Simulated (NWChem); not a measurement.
Run report: C₂H₁₀N₂Si, energy and gradient calculation

System: C₂H₁₀N₂Si, SMILES CN[SiH2]NC.
Method: HF/def2-SVP, RHF (NWChem 7.3.0).

The geometry comes from this level: PBE0-D4/def2-TZVP.

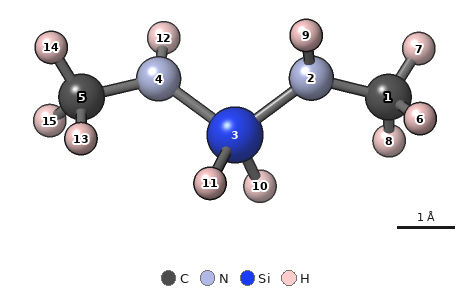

The structure as given in the input (ball-and-stick view, seen on its broad side; atoms are numbered from 1 in the order of the input).

### The input
```
start c2h10n2si
title "C2H10N2Si"
memory 2200 mb

geometry units bohr noautosym nocenter noautoz
  C   -0.92218635   0.18500419  -5.06767855
  N   -1.33717021  -0.13454850  -2.38804690
  Si   0.66272695   0.83922737  -0.04327473
  N    0.31917474  -1.16766177   2.46684848
  C    0.67312045  -0.50663557   5.09224499
  H   -1.87045092   1.85268749  -5.85569434
  H   -1.56110275  -1.47096282  -6.13140538
  H    1.09925369   0.40137783  -5.42597062
  H   -3.15319701  -0.47167564  -1.92279633
  H    3.17851934   0.92369813  -1.32753260
  H    0.21656261   3.38695613   1.09509629
  H    0.39892118  -3.03962447   2.12424114
  H    0.42178687   1.52897741   5.32524822
  H   -0.72489894  -1.44053822   6.29883512
  H    2.55755534  -0.98265758   5.81544318
end

basis spherical bse
  * library def2-SVP
end

scf
  singlet
  rhf
  thresh 1e-08
  maxiter 80
  print low
end

task scf gradient
```

Launched with:
```bash
nwchem c2h10n2si.nw > c2h10n2si.out
```

### Output
```
Northwest Computational Chemistry Package (NWChem) 7.3.0
             --------------------------------------------------------

           Job information
           ---------------

    nwchem branch   = 7.3.0
    use scalapack   = T
    input           = c2h10n2si.nw
    prefix          = c2h10n2si.
    data base       = ./c2h10n2si.db
    status          = startup
    nproc           =        1

           Memory information
           ------------------

    heap     =     72089598 doubles =      550.0 Mbytes
    stack    =     72089595 doubles =      550.0 Mbytes
    global   =    144179200 doubles =     1100.0 Mbytes (distinct from heap & stack)
    total    =    288358393 doubles =     2200.0 Mbytes
    verify   = yes
    hardfail = no

           Directory information
           ---------------------

  0 permanent = .
  0 scratch   = .

                                NWChem Input Module
                                -------------------

                                     C2H10N2Si
                                     ---------

                             Geometry "geometry" -> ""
                             -------------------------

 Output coordinates in a.u. (scale by  1.000000000 to convert to a.u.)

  No.       Tag          Charge          X              Y              Z
 ---- ---------------- ---------- -------------- -------------- --------------
    1 C                    6.0000    -0.92218635     0.18500419    -5.06767855
    2 N                    7.0000    -1.33717021    -0.13454850    -2.38804690
    3 Si                  14.0000     0.66272695     0.83922737    -0.04327473
    4 N                    7.0000     0.31917474    -1.16766177     2.46684848
    5 C                    6.0000     0.67312045    -0.50663557     5.09224499
    6 H                    1.0000    -1.87045092     1.85268749    -5.85569434
    7 H                    1.0000    -1.56110275    -1.47096282    -6.13140538
    8 H                    1.0000     1.09925369     0.40137783    -5.42597062
    9 H                    1.0000    -3.15319701    -0.47167564    -1.92279633
   10 H                    1.0000     3.17851934     0.92369813    -1.32753260
   11 H                    1.0000     0.21656261     3.38695613     1.09509629
   12 H                    1.0000     0.39892118    -3.03962447     2.12424114
   13 H                    1.0000     0.42178687     1.52897741     5.32524822
   14 H                    1.0000    -0.72489894    -1.44053822     6.29883512
   15 H                    1.0000     2.55755534    -0.98265758     5.81544318

      Atomic Mass
      -----------

      C                 12.000000
      N                 14.003070
      Si                27.976930
      H                  1.007825

 Effective nuclear repulsion energy (a.u.)     243.7066429433

            Nuclear Dipole moment (a.u.)
            ----------------------------
        X                 Y               Z
 ---------------- ---------------- ----------------
     1.2207630200     1.3921612700     0.0886281600

            XYZ format geometry
            -------------------
    15
 geometry
 C                    -0.48800004     0.09790001    -2.68170019
 N                    -0.70760005    -0.07120001    -1.26370009
 Si                    0.35070002     0.44410003    -0.02290000
 N                     0.16890001    -0.61790004     1.30540009
 C                     0.35620003    -0.26810002     2.69470020
 H                    -0.98980007     0.98040007    -3.09870022
 H                    -0.82610006    -0.77840006    -3.24460023
 H                     0.58170004     0.21240002    -2.87130021
 H                    -1.66860012    -0.24960002    -1.01750007
 H                     1.68200012     0.48880004    -0.70250005
 H                     0.11460001     1.79230013     0.57950004
 H                     0.21110001    -1.60850012     1.12410008
 H                     0.22320002     0.80910006     2.81800020
 H                    -0.38360003    -0.76230005     3.33320024
 H                     1.35340010    -0.52000003     3.07740022

 ==============================================================================
                                internuclear distances
 ------------------------------------------------------------------------------
       center one      |      center two      | atomic units |       a.u.
 ------------------------------------------------------------------------------
    2 N                |   1 C                |     2.73034  |     2.73034
    3 Si               |   2 N                |     3.23199  |     3.23199
    4 N                |   3 Si               |     3.23208  |     3.23208
    5 C                |   4 N                |     2.73037  |     2.73037
    6 H                |   1 C                |     2.07397  |     2.07397
    7 H                |   1 C                |     2.06929  |     2.06929
    8 H                |   1 C                |     2.06432  |     2.06432
    9 H                |   2 N                |     1.90475  |     1.90475
   10 H                |   3 Si               |     2.82589  |     2.82589
   11 H                |   3 Si               |     2.82593  |     2.82593
   12 H                |   4 N                |     1.90473  |     1.90473
   13 H                |   5 C                |     2.06426  |     2.06426
   14 H                |   5 C                |     2.06942  |     2.06942
   15 H                |   5 C                |     2.07381  |     2.07381
 ------------------------------------------------------------------------------
                         number of included internuclear distances:         14
 ==============================================================================

 ==============================================================================
                                 internuclear angles
 ------------------------------------------------------------------------------
        center 1       |       center 2       |       center 3       |  degrees
 ------------------------------------------------------------------------------
    2 N                |   1 C                |   6 H                |   113.42
    2 N                |   1 C                |   7 H                |   111.34
    2 N                |   1 C                |   8 H                |   109.36
    6 H                |   1 C                |   7 H                |   107.88
    6 H                |   1 C                |   8 H                |   107.31
    7 H                |   1 C                |   8 H                |   107.28
    1 C                |   2 N                |   3 Si               |   125.64
    1 C                |   2 N                |   9 H                |   113.91
    3 Si               |   2 N                |   9 H                |   117.78
    2 N                |   3 Si               |   4 N                |   108.09
    2 N                |   3 Si               |  10 H                |   103.31
    2 N                |   3 Si               |  11 H                |   117.79
    4 N                |   3 Si               |  10 H                |   117.78
    4 N                |   3 Si               |  11 H                |   103.31
   10 H                |   3 Si               |  11 H                |   107.26
    3 Si               |   4 N                |   5 C                |   125.64
    3 Si               |   4 N                |  12 H                |   117.78
    5 C                |   4 N                |  12 H                |   113.92
    4 N                |   5 C                |  13 H                |   109.36
    4 N                |   5 C                |  14 H                |   111.33
    4 N                |   5 C                |  15 H                |   113.42
   13 H                |   5 C                |  14 H                |   107.28
   13 H                |   5 C                |  15 H                |   107.32
   14 H                |   5 C                |  15 H                |   107.88
 ------------------------------------------------------------------------------
                            number of included internuclear angles:         24
 ==============================================================================

 Summary of "ao basis" -> "" (spherical)
 ------------------------------------------------------------------------------
       Tag                 Description            Shells   Functions and Types
 ---------------- ------------------------------  ------  ---------------------
 *                          def2-SVP                  on all atoms

                      Basis "ao basis" -> "ao basis" (spherical)
                      -----
  [basis functions not shown]

 Summary of "ao basis" -> "ao basis" (spherical)
 ------------------------------------------------------------------------------
       Tag                 Description            Shells   Functions and Types
 ---------------- ------------------------------  ------  ---------------------
 C                          def2-SVP                 6       14   3s2p1d
 N                          def2-SVP                 6       14   3s2p1d
 Si                         def2-SVP                 8       18   4s3p1d
 H                          def2-SVP                 3        5   2s1p

                                 NWChem SCF Module
                                 -----------------

                                     C2H10N2Si

  ao basis        = "ao basis"
  functions       =   124
  atoms           =    15
  closed shells   =    25
  open shells     =     0
  charge          =   0.00
  wavefunction    = RHF
  input vectors   = atomic
  output vectors  = ./c2h10n2si.movecs
  use symmetry    = F
  symmetry adapt  = F

 Forming initial guess at       0.0s

 Starting SCF solution at       0.4s

       Final RHF  results
       ------------------

         Total SCF energy =   -479.192484816722
      One-electron energy =  -1142.436345154084
      Two-electron energy =    419.537217394111
 Nuclear repulsion energy =    243.706642943251

        Time for solution =     19.2s

                              NWChem Gradients Module
                              -----------------------

                         RHF ENERGY GRADIENTS

    atom               coordinates                        gradient
                 x          y          z           x          y          z
   1 C      -0.922186   0.185004  -5.067679   -0.000112   0.000604   0.001203
   2 N      -1.337170  -0.134549  -2.388047    0.008791  -0.000266   0.003742
   3 Si      0.662727   0.839227  -0.043275   -0.004138  -0.005243   0.000268
   4 N       0.319175  -1.167662   2.466848   -0.002555   0.008150  -0.004158
   5 C       0.673120  -0.506636   5.092245    0.000647   0.000016  -0.001238
   6 H      -1.870451   1.852687  -5.855694   -0.000291   0.001314  -0.000454
   7 H      -1.561103  -1.470963  -6.131405   -0.000235  -0.001359  -0.000453
   8 H       1.099254   0.401378  -5.425971    0.001838   0.000316   0.000904
   9 H      -3.153197  -0.471676  -1.922796   -0.005618  -0.000263   0.001637
  10 H       3.178519   0.923698  -1.327533    0.001313  -0.000370  -0.003251
  11 H       0.216563   3.386956   1.095096   -0.000493   0.001416   0.003198
  12 H       0.398921  -3.039624   2.124241    0.000992  -0.005612  -0.001321
  13 H       0.421787   1.528977   5.325248   -0.000186   0.001777  -0.001017
  14 H      -0.724899  -1.440538   6.298835   -0.001270  -0.000537   0.000573
  15 H       2.557555  -0.982658   5.815443    0.001317   0.000057   0.000367

 Task  times  cpu:       22.9s     wall:       22.9s
 Total times  cpu:       22.9s     wall:       22.9s
```

### Key numbers

```json
{"quantity": "outcome", "value": "converged"}
{"quantity": "total energy", "value": "−479.192485 hartree"}
{"quantity": "basis functions", "value": "124"}
{"quantity": "largest force", "value": "0.491 eV/Å"}
{"quantity": "hardware", "value": "1 thread of Intel Xeon (Granite Rapids), 128 GiB of memory available, shared host"}
{"quantity": "wall time", "value": "24 s"}
{"quantity": "peak memory", "value": "0.1 GiB"}
```
